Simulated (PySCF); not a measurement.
# NMR shielding calculation of C4H7FSi

C4H7FSi, computed with GIAO B97-2/6-31++G** NMR shielding, non-relativistic, IEF-PCM chloroform (PySCF 2.14.0).

The geometry comes from this level: GFN2-xTB. It belongs to a series of runs on one base structure; here: solvent chloroform; B97-2/6-31++G**; guess vsap. Figures and captions count atoms from 1; the log counts them from 0 in places.

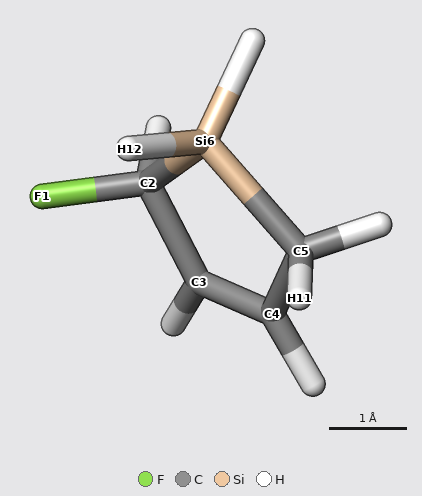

*The structure (stick view, seen at a tilt; atoms are numbered from 1 in the order of the input).*

Bond lengths as drawn: C–C 1.32 to 1.50 Å, C–F 1.40 Å, C–H 1.08 to 1.10 Å, C–Si 1.91 to 1.93 Å and H–Si 1.46 Å.

## Input file
```
{"job": {"kind": "nmr", "xc": "B97-2", "basis": "6-31++G**", "solvent": "chloroform", "pop": false, "scf": {"guess": "vsap"}}, "charge": 0, "multiplicity": 1}
F     -2.108537     1.063987     0.760553
C     -1.234355     0.551244    -0.198510
C     -1.033809    -0.918331     0.020468
C      0.203136    -1.368610     0.144611
C      1.351470    -0.406094     0.064809
Si     0.531322     1.313650    -0.056757
H     -1.739395     0.732818    -1.155317
H     -1.907255    -1.549877     0.083639
H      0.422978    -2.416062     0.295102
H      1.968784    -0.643923    -0.803625
H      1.997521    -0.527669     0.935621
H      0.643180     2.116980     1.156960
H      0.900574     2.052373    -1.265282
```

The first line tells a small driver script what to run in PySCF; the rest is the geometry in Å.

Machine: 1 CPU thread, shared host.

Run as:
```bash
OMP_NUM_THREADS=1 python <driver script> task.json out
```

## Output
```
final grid: 105968 points
cycle   1  E = -542.7234847574  dE =  1.991e+00  |g| = 3.146e+00  |ddm| = 3.051e+01
cycle   2  E = -536.3232974119  dE =  6.400e+00  |g| = 5.907e+00  |ddm| = 3.108e+01
cycle   3  E = -545.5387836046  dE = -9.215e+00  |g| = 1.144e+00  |ddm| = 8.190e+00
cycle   4  E = -545.7677571682  dE = -2.290e-01  |g| = 7.522e-01  |ddm| = 3.182e+00
cycle   5  E = -545.8674113619  dE = -9.965e-02  |g| = 1.328e-01  |ddm| = 1.164e+00
cycle   6  E = -545.8722391334  dE = -4.828e-03  |g| = 4.499e-02  |ddm| = 4.676e-01
cycle   7  E = -545.8726278319  dE = -3.887e-04  |g| = 1.605e-02  |ddm| = 1.162e-01
cycle   8  E = -545.8726907890  dE = -6.296e-05  |g| = 3.280e-03  |ddm| = 3.000e-02
cycle   9  E = -545.8726930034  dE = -2.214e-06  |g| = 1.661e-03  |ddm| = 1.277e-02
cycle  10  E = -545.8726937190  dE = -7.155e-07  |g| = 2.310e-04  |ddm| = 3.425e-03
cycle  11  E = -545.8726937335  dE = -1.455e-08  |g| = 2.969e-05  |ddm| = 7.028e-04
cycle  12  E = -545.8726937338  dE = -2.683e-10  |g| = 6.037e-06  |ddm| = 2.681e-04
converged SCF energy = -545.8726937338

GIAO shielding tensors (ppm)
atom      isotropic    diamagn.    paramagn.     s11        s22        s33       span
  0 F      409.762     467.754     -57.992    372.150    407.709    449.427     77.277
  1 C      106.312     247.595    -141.284     63.508     94.208    161.218     97.710
  2 C       69.973     258.433    -188.460    -23.036     83.721    149.235    172.271
  3 C       65.906     258.915    -193.008    -27.671     66.789    158.602    186.272
  4 C      180.739     251.649     -70.910    165.809    172.089    204.319     38.509
  5 Si     426.299     876.245    -449.946    388.296    428.005    462.595     74.299
  6 H       25.783      29.595      -3.811     23.046     26.421     27.883      4.837
  7 H       25.321      28.447      -3.126     23.517     25.298     27.149      3.633
  8 H       25.311      28.472      -3.161     23.108     25.989     26.834      3.726
  9 H       30.038      30.762      -0.724     25.607     27.481     37.026     11.419
 10 H       29.872      30.623      -0.752     25.375     27.475     36.765     11.390
 11 H       27.732      28.704      -0.973     24.886     25.634     32.675      7.789
 12 H       27.643      28.734      -1.091     24.524     25.429     32.975      8.451
```

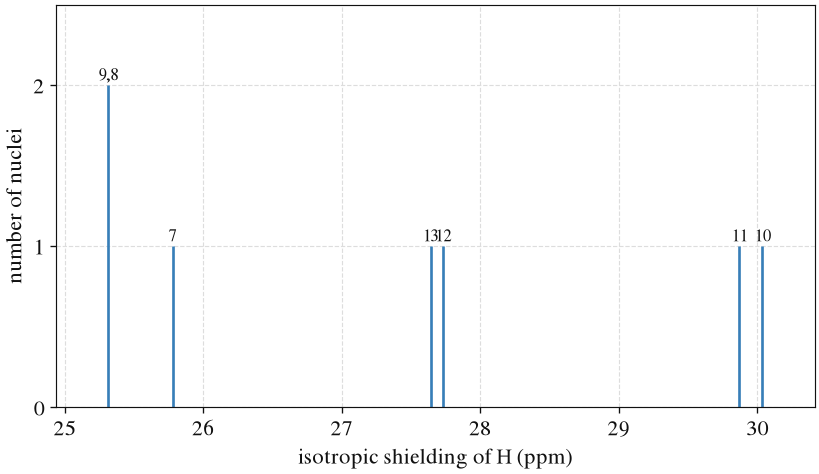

*Isotropic shieldings of the hydrogen nuclei in this fixed geometry, labelled by atom number; shielding grows to the right, so chemical shift grows to the left.*

The least shielded is H9 (25.3 ppm), the most shielded H10 (30.0 ppm).

## Summary

```tsv
quantity	value
outcome	converged
total energy	−545.872694 hartree
HOMO	−7.15 eV
LUMO	−0.06 eV
dipole moment	2.88 D
isotropic shielding, F	409.8 ppm
isotropic shielding, C	65.9 to 180.7 ppm
isotropic shielding, Si	426.3 ppm
isotropic shielding, H	25.3 to 30.0 ppm
wall time	16 s
peak memory	0.85 GiB
```

## Notes

Settings chosen away from the usual ones: solvent chloroform; B97-2/6-31++G**; guess vsap.

Hardware used: one thread of Arm Neoverse V1. The machine was shared with other jobs.
